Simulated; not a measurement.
# HfGeW4: one candidate of a structure search, part 3 of 3

The task: take a trial cell of HfGeW4 to zero force and stress.

DFT PBE, scalar-relativistic, plane waves, PAW. Earlier steps stand in the parts before.

## (4) Relaxation on the finer mesh

The end of the coarse run is made exact in the group found at a tolerance of 0.06 Å and reduced to its primitive cell.

input.yaml reads:

```yaml
crystal:
  lattice:
    - [4.6198797089, 0.0, 0.0]
    - [-2.3099398544, 4.0009331903, 0.0]
    - [0.0, 0.0, 9.5837523433]
  atoms:
    - { symbol: Hf, position: [0.0, 0.0, 0.0] }
    - { symbol: Ge, position: [0.0, 0.0, 0.5] }
    - { symbol: W, position: [0.3333333333, 0.6666666667, 0.0] }
    - { symbol: W, position: [0.6666666667, 0.3333333333, 0.0] }
    - { symbol: W, position: [0.0, 0.0, 0.7529147862] }
    - { symbol: W, position: [0.0, 0.0, 0.2470852138] }
basis:
  ecutwfc: 420
kpoints:
  mp_grid: { grid: [12, 12, 4] }
hamiltonian:
  xc: pbe
scf:
  occupations: { method: gaussian, width: 0.1 }
output:
  forces: true
  stress: true
  eigenvalues: true
relax:
  adjacent_minimum: "off"
  f_tol: 0.01
  max_steps: 80
  cell: { stress_tol: 0.05 }
```

Run with:

```console
dft run input.yaml --threads 1 --pin off --max-ram 2560MiB --backend cpu --events-out ev --progress --plain --runs-dir out
```

Standard output:

```text
Warning: RAYON_NUM_THREADS=1 ignored (pool sized by the plan → 1); use --threads N
Engine: dft, x86_64-unknown-linux-gnu
Pseudopotentials: kind: paw
Pseudopotential: Hf, paw, valence charge 26, recommended cutoff 420 eV (normal), Hf.paw
Pseudopotential: Ge, paw, valence charge 14, recommended cutoff 420 eV (normal), Ge.paw
Pseudopotential: W, paw, valence charge 14, recommended cutoff 420 eV (normal), W.paw
Functional definition: PBE
  parameter kappa = 0.804
  parameter beta = 0.06672455060314922
  exchange = pbe_x(kappa = kappa, mu = beta*pi^2/3)
  correlation = pbe_c(beta = beta)
Crystal: 6 atoms, lattice volume = 177.144 Å³
Basis set: ecut = 420 eV, 3471 PW (Γ), exchange–correlation on 64×64×144 points (8 copies of the dense FFT grid, shifted against one another)
Bands: 58, of which v1, the nominal top of the filled ones, is band 48 counted from 1 (47 counted from 0)
Symmetry: 24 space group operations
Space group: P6/mmm (ITA 191), of the structure as read, at distance tolerance 5.6e-5 Å
k-points: 57 of 576
Non-local potential: Hf, projectors of the file, l = 0: 3, l = 1: 2, l = 2: 2, l = 3: 3
Non-local potential: Ge, projectors of the file, l = 0: 2, l = 1: 2, l = 2: 3, l = 3: 1
Non-local potential: W, projectors of the file, l = 0: 3, l = 1: 2, l = 2: 2, l = 3: 1
PAW form: soft (Blöchl's): semilocal exchange-correlation on the pseudo side does not see the compensation charge
PAW one-centre angular grid: Hf, 590 points (default); XC on 64 Gauss nodes
PAW one-centre angular grid: Ge, 590 points (default); XC on 64 Gauss nodes
PAW one-centre angular grid: W, 590 points (default); XC on 64 Gauss nodes
Initial density: superposition of atomic densities (neutral atoms: chi_scale 0, normalization atom), corrected by the library's trained network
Initial wavefunctions: pseudopotential atomic-orbital guess
Functional: x = pbe(κ = 0.804, μ = 0.2195149727645171), c = pbe(β = 0.06672455060314922)
SCF iter   1: F=—  HF=-61539.392107 eV  |F-HF|=—  |Δ(HF+E_count)|=         —  Δρ=2.35e-2  dr2=8.79e0  ethr=1.77e-3  ⟨swp⟩=5.3  Hψ=11742  notcnv=0
preconditioner: auto → LDOS  [metal: Δε(μ)=0.004 eV  Ē_g=6.375 eV  σ=0.100 eV  W_gap=0.02  n_scr=36 (ndim 8)  ℏωp=18.9 eV  f_vac=0.156  D(μ)=6.39/eV (n_scr^D=48)  β→1.0]
SCF iter   2: F=—  HF=-61538.992249 eV  |F-HF|=—  |Δ(HF+E_count)|=   4.00e-1  Δρ=1.70e-2  dr2=2.47e0  ethr=1.77e-3  ⟨swp⟩=2.8  Hψ=5173  notcnv=0  defer=141
SCF iter   3: F=—  HF=-61538.863188 eV  |F-HF|=—  |Δ(HF+E_count)|=   1.29e-1  Δρ=2.46e-3  dr2=4.07e-2  ethr=1.77e-3  ⟨swp⟩=1.6  Hψ=3891  notcnv=0  defer=123
SCF iter   4: F=—  HF=-61538.861536 eV  |F-HF|=—  |Δ(HF+E_count)|=   1.65e-3  Δρ=7.54e-4  dr2=1.41e-3  ethr=4.24e-5  ⟨swp⟩=2.0  Hψ=4058  notcnv=0  defer=142
SCF iter   5: F=—  HF=-61538.861427 eV  |F-HF|=—  |Δ(HF+E_count)|=   1.09e-4  Δρ=3.75e-4  dr2=2.66e-4  ethr=1.47e-6  ⟨swp⟩=2.0  Hψ=5687  notcnv=0  defer=142
SCF iter   6: F=—  HF=-61538.861206 eV  |F-HF|=—  |Δ(HF+E_count)|=   2.21e-4  Δρ=9.52e-5  dr2=3.28e-5  ethr=2.77e-7  ⟨swp⟩=2.0  Hψ=5647  notcnv=0  defer=142
SCF iter   7: F=—  HF=-61538.861479 eV  |F-HF|=—  |Δ(HF+E_count)|=   2.73e-4  Δρ=3.04e-5  dr2=2.15e-6  ethr=3.41e-8  ⟨swp⟩=2.0  Hψ=4125  notcnv=0  defer=142
SCF iter   8: F=—  HF=-61538.861480 eV  |F-HF|=—  |Δ(HF+E_count)|=   8.69e-7  Δρ=1.08e-5  dr2=4.53e-7  ethr=2.24e-9  ⟨swp⟩=2.0  Hψ=4742  notcnv=0  defer=142
SCF iter   9: F=-61538.861480 eV  HF=-61538.861480 eV  |F-HF|=2.87e-8  |Δ(HF+E_count)|=   3.34e-8  Δρ=3.92e-6  dr2=4.88e-8  ethr=1.04e-10  ⟨swp⟩=11.7  Hψ=13383  notcnv=0
SCF 1 converged in 9 iterations: F = -61538.861480 eV  dr2 = 4.88e-8
relax step   1: F+E_penalty+E_count = -61538.86148026 eV  Δ(F+E_penalty+E_count) = +0.000e0 eV  max|allowed force component| = 8.713e-2 eV/Å  Δτ_max = 0.0000 Å  P = +0.853 GPa  Ω = 177.144 Å³  (9 SCF iters, dr2 threshold 1.00e-7 eV, accepted)
Crystal: 6 atoms, lattice volume = 179.110 Å³
Basis set: ecut = 420 eV, 3483 PW (Γ), exchange–correlation on 64×64×144 points (8 copies of the dense FFT grid, shifted against one another)
Initial density: handed on by an earlier stage of this run
Initial wavefunctions: those handed on with the density
iter 1 solved again at ethr=7.54e-5 eV; its pass at ethr=3.10e-3 eV (dr2=7.24e-2 eV) is discarded
SCF iter   1: F=—  HF=-61538.881516 eV  |F-HF|=—  |Δ(HF+E_count)|=         —  Δρ=2.59e-3  dr2=7.01e-2  ethr=7.54e-5  ⟨swp⟩=1.1  Hψ=13788  notcnv=0
preconditioner: auto → LDOS  [metal: Δε(μ)=0.006 eV  Ē_g=6.045 eV  σ=0.100 eV  W_gap=0.03  n_scr=36 (ndim 8)  ℏωp=18.8 eV  f_vac=0.153  D(μ)=8.71/eV (n_scr^D=68)  β→1.0]
SCF iter   2: F=—  HF=-61538.874468 eV  |F-HF|=—  |Δ(HF+E_count)|=   7.05e-3  Δρ=1.57e-3  dr2=4.19e-3  ethr=7.30e-5  ⟨swp⟩=2.0  Hψ=4107  notcnv=0
SCF iter   3: F=—  HF=-61538.873902 eV  |F-HF|=—  |Δ(HF+E_count)|=   5.66e-4  Δρ=5.14e-4  dr2=7.53e-4  ethr=4.36e-6  ⟨swp⟩=2.0  Hψ=6062  notcnv=0
SCF iter   4: F=—  HF=-61538.873752 eV  |F-HF|=—  |Δ(HF+E_count)|=   1.50e-4  Δρ=1.47e-4  dr2=9.11e-5  ethr=7.85e-7  ⟨swp⟩=2.0  Hψ=5799  notcnv=0
SCF iter   5: F=—  HF=-61538.874010 eV  |F-HF|=—  |Δ(HF+E_count)|=   2.59e-4  Δρ=7.20e-5  dr2=1.08e-5  ethr=9.49e-8  ⟨swp⟩=2.0  Hψ=5806  notcnv=0
SCF iter   6: F=—  HF=-61538.874005 eV  |F-HF|=—  |Δ(HF+E_count)|=   5.77e-6  Δρ=2.18e-5  dr2=1.90e-6  ethr=1.13e-8  ⟨swp⟩=2.0  Hψ=5659  notcnv=0
SCF iter   7: F=-61538.874005 eV  HF=-61538.874005 eV  |F-HF|=3.99e-8  |Δ(HF+E_count)|=   1.89e-7  Δρ=7.16e-6  dr2=1.25e-7  ethr=6.25e-10  ⟨swp⟩=5.9  Hψ=12453  notcnv=0
SCF 2 converged in 7 iterations: F = -61538.874005 eV  dr2 = 1.25e-7
relax step   2: F+E_penalty+E_count = -61538.87400477 eV  Δ(F+E_penalty+E_count) = -1.252e-2 eV  max|allowed force component| = 5.864e-2 eV/Å  Δτ_max = 0.0018 Å  P = -0.323 GPa  Ω = 179.110 Å³  energy of the carried Pulay correction = -4.706e-4 eV  (7 SCF iters, dr2 threshold 6.00e-7 eV, accepted)
Crystal: 6 atoms, lattice volume = 178.361 Å³
iter 1 solved again at ethr=1.33e-5 eV; its pass at ethr=3.10e-3 eV (dr2=1.27e-2 eV) is discarded
SCF iter   1: F=—  HF=-61538.875804 eV  |F-HF|=—  |Δ(HF+E_count)|=         —  Δρ=9.64e-4  dr2=1.29e-2  ethr=1.33e-5  ⟨swp⟩=1.0  Hψ=10600  notcnv=0
preconditioner: auto → LDOS  [metal: Δε(μ)=0.003 eV  Ē_g=6.111 eV  σ=0.100 eV  W_gap=0.02  n_scr=36 (ndim 8)  ℏωp=18.9 eV  f_vac=0.151  D(μ)=8.21/eV (n_scr^D=68)  β→1.0]
SCF iter   2: F=—  HF=-61538.874925 eV  |F-HF|=—  |Δ(HF+E_count)|=   8.79e-4  Δρ=4.18e-4  dr2=6.25e-4  ethr=1.33e-5  ⟨swp⟩=2.0  Hψ=3978  notcnv=0
SCF iter   3: F=—  HF=-61538.874907 eV  |F-HF|=—  |Δ(HF+E_count)|=   1.80e-5  Δρ=1.69e-4  dr2=9.96e-5  ethr=6.51e-7  ⟨swp⟩=2.0  Hψ=5810  notcnv=0
SCF iter   4: F=—  HF=-61538.875113 eV  |F-HF|=—  |Δ(HF+E_count)|=   2.06e-4  Δρ=4.61e-5  dr2=5.58e-6  ethr=1.04e-7  ⟨swp⟩=2.0  Hψ=5736  notcnv=0
SCF iter   5: F=-61538.875112 eV  HF=-61538.875113 eV  |F-HF|=3.05e-7  |Δ(HF+E_count)|=   4.13e-7  Δρ=1.66e-5  dr2=5.14e-7  ethr=6.25e-10  ⟨swp⟩=7.0  Hψ=14362  notcnv=0
SCF 3 converged in 5 iterations: F = -61538.875112 eV  dr2 = 5.14e-7
relax step   3: F+E_penalty+E_count = -61538.87511245 eV  Δ(F+E_penalty+E_count) = -1.108e-3 eV  max|allowed force component| = 2.767e-3 eV/Å  Δτ_max = 0.0016 Å  P = +0.054 GPa  Ω = 178.361 Å³  energy of the carried Pulay correction = -2.919e-4 eV  (5 SCF iters, dr2 threshold 6.00e-7 eV, accepted)
Crystal: 6 atoms, lattice volume = 178.511 Å³
iter 1 solved again at ethr=8.03e-7 eV; its pass at ethr=3.10e-3 eV (dr2=7.71e-4 eV) is discarded
SCF iter   1: F=—  HF=-61538.874905 eV  |F-HF|=—  |Δ(HF+E_count)|=         —  Δρ=2.50e-4  dr2=7.71e-4  ethr=8.03e-7  ⟨swp⟩=2.7  Hψ=13409  notcnv=0
preconditioner: auto → LDOS  [metal: Δε(μ)=0.006 eV  Ē_g=6.092 eV  σ=0.100 eV  W_gap=0.03  n_scr=36 (ndim 8)  ℏωp=18.8 eV  f_vac=0.151  D(μ)=8.33/eV (n_scr^D=68)  β→1.0]
SCF iter   2: F=—  HF=-61538.874870 eV  |F-HF|=—  |Δ(HF+E_count)|=   3.50e-5  Δρ=9.34e-5  dr2=5.06e-5  ethr=8.03e-7  ⟨swp⟩=1.9  Hψ=3540  notcnv=0
SCF iter   3: F=—  HF=-61538.874860 eV  |F-HF|=—  |Δ(HF+E_count)|=   1.01e-5  Δρ=2.60e-5  dr2=3.24e-6  ethr=5.27e-8  ⟨swp⟩=2.0  Hψ=5795  notcnv=0
SCF iter   4: F=—  HF=-61538.875123 eV  |F-HF|=—  |Δ(HF+E_count)|=   2.63e-4  Δρ=7.11e-6  dr2=2.04e-7  ethr=3.37e-9  ⟨swp⟩=2.0  Hψ=4098  notcnv=0
SCF iter   5: F=—  HF=-61538.875123 eV  |F-HF|=—  |Δ(HF+E_count)|=   8.81e-9  Δρ=2.97e-6  dr2=1.12e-8  ethr=2.14e-11  ⟨swp⟩=5.0  Hψ=12313  notcnv=0
SCF iter   6: F=-61538.875123 eV  HF=-61538.875123 eV  |F-HF|=2.28e-9  |Δ(HF+E_count)|=   6.56e-9  Δρ=1.03e-6  dr2=2.64e-9  ethr=1.16e-11  ⟨swp⟩=5.0  Hψ=10709  notcnv=0
SCF 4 converged in 6 iterations: F = -61538.875123 eV  dr2 = 2.64e-9
relax step   4: F+E_penalty+E_count = -61538.87512270 eV  Δ(F+E_penalty+E_count) = -1.026e-5 eV  max|allowed force component| = 6.556e-5 eV/Å  Δτ_max = 0.0001 Å  P = -0.003 GPa  Ω = 178.511 Å³  energy of the carried Pulay correction = -3.277e-4 eV  (6 SCF iters, dr2 threshold 2.05e-8 eV, accepted)
Initial wavefunctions: pseudopotential atomic-orbital guess (no wavefunctions were taken with the density)
iter 1 solved again at ethr=6.20e-7 eV; its pass at ethr=3.10e-3 eV (dr2=5.96e-4 eV) is discarded
SCF iter   1: F=—  HF=-61538.873861 eV  |F-HF|=—  |Δ(HF+E_count)|=         —  Δρ=1.92e-4  dr2=2.02e-6  ethr=6.20e-7  ⟨swp⟩=3.2  Hψ=19758  notcnv=0
preconditioner: auto → LDOS  [metal: Δε(μ)=0.003 eV  Ē_g=6.095 eV  σ=0.100 eV  W_gap=0.02  n_scr=36 (ndim 8)  ℏωp=18.8 eV  f_vac=0.151  D(μ)=8.32/eV (n_scr^D=68)  β→1.0]
SCF iter   2: F=—  HF=-61538.875462 eV  |F-HF|=—  |Δ(HF+E_count)|=   1.60e-3  Δρ=7.48e-6  dr2=5.66e-7  ethr=2.11e-9  ⟨swp⟩=3.0  Hψ=5462  notcnv=0
SCF iter   3: F=—  HF=-61538.875462 eV  |F-HF|=—  |Δ(HF+E_count)|=   1.33e-7  Δρ=4.96e-6  dr2=7.35e-8  ethr=5.89e-10  ⟨swp⟩=2.0  Hψ=5814  notcnv=0
SCF iter   4: F=—  HF=-61538.875462 eV  |F-HF|=—  |Δ(HF+E_count)|=   8.48e-8  Δρ=3.73e-6  dr2=2.38e-8  ethr=7.66e-11  ⟨swp⟩=2.2  Hψ=5835  notcnv=0
SCF iter   5: F=—  HF=-61538.875462 eV  |F-HF|=—  |Δ(HF+E_count)|=   1.50e-7  Δρ=1.69e-6  dr2=7.02e-9  ethr=2.48e-11  ⟨swp⟩=2.0  Hψ=5648  notcnv=0
SCF iter   6: F=—  HF=-61538.875462 eV  |F-HF|=—  |Δ(HF+E_count)|=   2.38e-8  Δρ=4.21e-7  dr2=3.92e-10  ethr=7.32e-12  ⟨swp⟩=2.0  Hψ=5069  notcnv=0
SCF iter   7: F=-61538.875462 eV  HF=-61538.875462 eV  |F-HF|=2.91e-11  |Δ(HF+E_count)|=   1.06e-9  Δρ=8.96e-8  dr2=2.73e-11  ethr=1.00e-12  ⟨swp⟩=4.1  Hψ=14394  notcnv=0
SCF 5 converged in 7 iterations: F = -61538.875462 eV  dr2 = 2.73e-11
relax step   5: F+E_penalty+E_count = -61538.87546196 eV  Δ(F+E_penalty+E_count) = -3.393e-4 eV  max|allowed force component| = 3.403e-4 eV/Å  Δτ_max = 0.0000 Å  P = -0.004 GPa  Ω = 178.511 Å³  stress off target by 1.48e-2 GPa  SCF on the basis re-selected at this cell (its energy is not comparable with the rows above)  (7 SCF iters)
basis re-selected at this cell: Δ(F+E_penalty+E_count) = -3.393e-4 eV, ΔP = -0.000 GPa vs the last step (what re-selecting the basis moved, of the pressure what is left beyond the Pulay correction that the steps carried, after the strain that the cell walked since its last selection, with what the two solves' SCF thresholds leave and, on support functions, any second-order correction that the steps lacked; it is no measure of the basis error at this ecutwfc). This SCF's stress stands 1.48e-2 GPa from its target on what of the cell is left free (relax.cell.stress_tol is 5.00e-2 GPa) and its largest allowed force component is 3.40e-4 eV/Å (relax.f_tol is 1.00e-2 eV/Å): within both
SCF converged after 7 iterations
Free energy (F): -61538.875462 eV
Harris-Foulkes:  -61538.875462 eV  (|F-HF|=2.91e-11)
Internal energy: -61538.833868 eV  (E = F + TS)
E sigma→0 (E₀):  -61538.854665 eV
Entropy (-TS):   -0.041594 eV (-6.932 meV/atom)
Fermi energy:    9.559010 eV
--- Per-component energies (eV) ---
  E_band       = -1350.884770
  E_kinetic    = 2332.463483
  E_local      = -21254.274884  (includes V_loc(G=0)·N_el)
  E_nonlocal   = -810.909318
  E_hartree    = 9526.933889
  E_xc         = -1431.852116
  E_vxc        = -1270.368135  (∫ρ·V_xc dr)
  E_paw        = -43203.032401  (= ΣΔE_a)
  E_vpaw       = 598.336149  (= ΣTr[D̂ρ^β])
  E_aug_tail   = 0.000060  (compensation charges beyond the density's cutoff)
  E_ewald      = -6698.162582
  E_smearing   = -0.041594  (= −TS)
  E_closure    = 0.000000  (closes the sum)
  Σ components = -61538.875462   (vs F -61538.875462, Δ=0.00e0)
--- Forces (eV/Å), atoms counted from 1 ---
  atom   1  Hf    -0.00000000     0.00000000     0.00000000
  atom   2  Ge     0.00000000    -0.00000000     0.00000000
  atom   3  W      0.00000000    -0.00000000    -0.00000000
  atom   4  W     -0.00000000     0.00000000     0.00000000
  atom   5  W      0.00000000    -0.00000000     0.00034030
  atom   6  W     -0.00000000     0.00000000    -0.00034030
  max |Σ_I F_I| component: 2.89e-18 eV/Å
--- Stress (GPa, compression-positive) ---
       -0.012927      -0.000000       0.000000
       -0.000000      -0.012927       0.000000
        0.000000       0.000000       0.014762
  P = ⅓ Tr σ = -0.0037 GPa (-0.037 kbar)
--- Band table (eV; the first three rows and the last of 57) ---
  k-point 0: bands = ["-64.5231", "-64.5225", "-64.2545", "-64.1289", "-50.8959", "-28.8216", "-28.8216", "-28.8195", "-28.8195", "-28.8083", "-28.8083", "-28.8005", "-28.6745", "-28.6440", "-28.4736", "-28.1022", "-28.1022", "-19.8508", "-19.7853", "-19.7853", "-14.5713", "-14.5713", "-14.4773", "-14.4726", "-14.4726", "-0.8979", "-0.8825", "-0.8825", "-0.8434", "-0.8434", "-0.8229", "-0.8063", "1.4036", "2.8084", "6.1053", "6.8105", "7.3308", "7.3308", "7.7664", "7.7664", "7.9068", "8.0957", "8.2122", "8.2122", "8.5579", "8.5579", "9.5507", "9.5507", "9.5713", "9.5713", "10.2905", "10.2905", "10.8849", "11.3139", "11.3139", "11.3865", "11.3865", "11.6384"]
  k-point 1: bands = ["-64.5231", "-64.5226", "-64.2545", "-64.1289", "-50.8959", "-28.8217", "-28.8217", "-28.8194", "-28.8194", "-28.8083", "-28.8083", "-28.8031", "-28.6715", "-28.6443", "-28.4736", "-28.1022", "-28.1022", "-19.8513", "-19.7853", "-19.7853", "-14.5713", "-14.5713", "-14.4766", "-14.4726", "-14.4726", "-0.8989", "-0.8825", "-0.8825", "-0.8434", "-0.8434", "-0.8229", "-0.8063", "1.4725", "2.7402", "5.8468", "6.9379", "7.2686", "7.2686", "7.5200", "7.7652", "7.7652", "8.3103", "8.3103", "8.5599", "8.5599", "8.8596", "9.5563", "9.5563", "9.7190", "9.7190", "10.2790", "10.2790", "10.8853", "10.8905", "10.8905", "11.2148", "11.3920", "11.3920"]
  k-point 2: bands = ["-64.5230", "-64.5226", "-64.2545", "-64.1289", "-50.8959", "-28.8217", "-28.8217", "-28.8193", "-28.8193", "-28.8083", "-28.8083", "-28.8056", "-28.6685", "-28.6447", "-28.4736", "-28.1022", "-28.1022", "-19.8519", "-19.7853", "-19.7853", "-14.5713", "-14.5713", "-14.4760", "-14.4726", "-14.4726", "-0.8999", "-0.8825", "-0.8825", "-0.8434", "-0.8434", "-0.8229", "-0.8063", "1.5514", "2.6604", "5.6546", "7.0391", "7.2164", "7.2164", "7.3597", "7.7639", "7.7639", "8.3950", "8.3950", "8.5618", "8.5618", "9.4929", "9.5620", "9.5620", "10.1031", "10.1031", "10.2674", "10.2674", "10.2979", "10.2979", "10.7582", "10.8857", "11.3974", "11.3974"]
  k-point 56: bands = ["-64.5230", "-64.5226", "-64.1918", "-64.1918", "-50.8996", "-28.8950", "-28.8240", "-28.8240", "-28.8226", "-28.8226", "-28.7894", "-28.6674", "-28.5650", "-28.5650", "-28.4665", "-28.4665", "-27.9551", "-19.8587", "-19.7966", "-19.7966", "-14.5708", "-14.5708", "-14.4756", "-14.4728", "-14.4728", "-0.9041", "-0.8821", "-0.8821", "-0.8367", "-0.8367", "-0.8219", "-0.8170", "1.8926", "5.1664", "5.3093", "5.3093", "6.1203", "6.4298", "6.4298", "6.9073", "8.0882", "8.0882", "8.3926", "8.3926", "9.1820", "9.2386", "9.2386", "9.7486", "9.7486", "10.4140", "10.4161", "10.7850", "10.7850", "11.2467", "11.2467", "11.7253", "11.7253", "12.2352"]
--- Relaxed structure (4 steps of the walk, 4 accepted, 1 SCFs on fresh bases) ---
  F+E_penalty+E_count = -61538.87546196 eV   max|allowed force component| = 3.403e-4 eV/Å   (the final SCF, on the basis selected at the relaxed cell)
  cell:  # Å, volume = 178.5108 Å³
    - [4.615479791539956, -2.884000861761295e-11, 1.5842679512490837e-34]
    - [-2.3077398957450015, 3.9971227501417275, 7.211294395744615e-34]
    - [3.28649935658925e-34, 2.7935244531008624e-33, 9.67609305931581]
  atoms:
    - { symbol: Hf, position: [-9.44793941413508e-36, -1.5711387936895636e-35, 4.713716392286707e-22] }
    - { symbol: Ge, position: [1.0460324934443965e-36, -1.6714242485911655e-36, 0.5] }
    - { symbol: W, position: [0.33333333333333326, 0.6666666666666666, 4.713716392286707e-22] }
    - { symbol: W, position: [0.6666666666666667, 0.33333333333333326, 4.713716392286707e-22] }
    - { symbol: W, position: [-1.0844218662314517e-35, 2.339993947959782e-36, 0.7529108779195786] }
    - { symbol: W, position: [1.889105562787433e-35, 1.8385666734721602e-35, 0.24708912208042141] }
```

Run time: 5.5 min. Hardware: 1 thread of Intel Xeon at 2.50GHz (Skylake/Cascade Lake), shared host; peak memory 0.76 GiB.

The steps of the relaxation:

```csv
step,energy from step 1 (eV/cell),largest force component (eV/Å),pressure (GPa),volume (Å³)
1,0.0000,0.0871,0.85,177.14
2,-0.0125,0.0586,-0.32,179.11
3,-0.0136,0.0028,0.05,178.36
4,-0.0136,0.0001,0.00,178.51
5,-0.0140,0.0003,0.00,178.51
```

Step 1 is the start. Step 5 repeats the geometry before it on a plane-wave basis chosen anew for that cell, so its energy need not be comparable with the rows above.

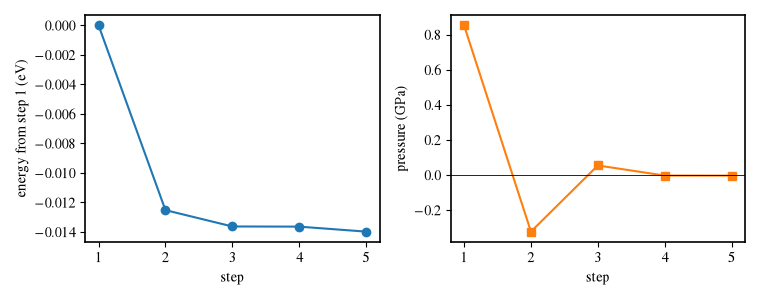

Energy and pressure along the relaxation.

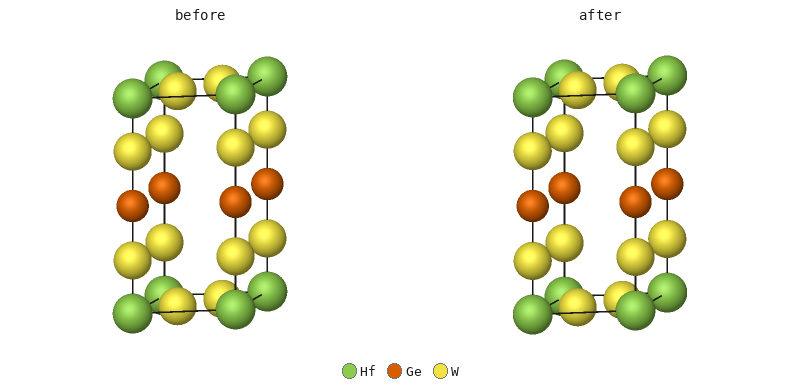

The structure before (left) and after (right) the relaxation, drawn at the same scale.

|  | before | after | change |
| --- | --- | --- | --- |
| a (Å) | 4.620 | 4.615 | -0.1 % |
| b (Å) | 4.620 | 4.615 | -0.1 % |
| c (Å) | 9.584 | 9.676 | +1.0 % |
| volume (Å³/atom) | 29.52 | 29.75 | +0.8 % |
| shortest distance (Å) | 2.368 | 2.391 | +1.0 % |
| space group (0.01 Å) | P6/mmm | P6/mmm | same |

Forces and stress were held to the start's 24 operations: a distortion of lower symmetry was not tested.

## (5) Summary of results

This closing draws on all 3 parts. Changes of volume or cell count from the first structure of part 1.

| quantity | value |
| --- | --- |
| symmetry at the end (tolerance 0.05 Å) | space group P6/mmm (No. 191) |
| conventional cell | a = 4.615 Å, b = 4.615 Å, c = 9.676 Å, α = 90.00°, β = 90.00°, γ = 120.00° |
| volume | 29.75 Å³/atom |
| energy over the elements | +2.80 eV/atom |
| gap on the mesh | none (metal) |

**Reading.** The space group P6/mmm (No. 191) is kept, and the volume per atom grows by 50.0 % from the first guess. With a positive formation energy it can't be a ground state. No finished test with a distortion of lower symmetry is shown, so the end may be a saddle point. The runs treat Hf, W without spin-orbit coupling. Where forces pass 15 eV/Å atoms stand far too close, the PAW spheres overlap strongly and those numbers are rough.
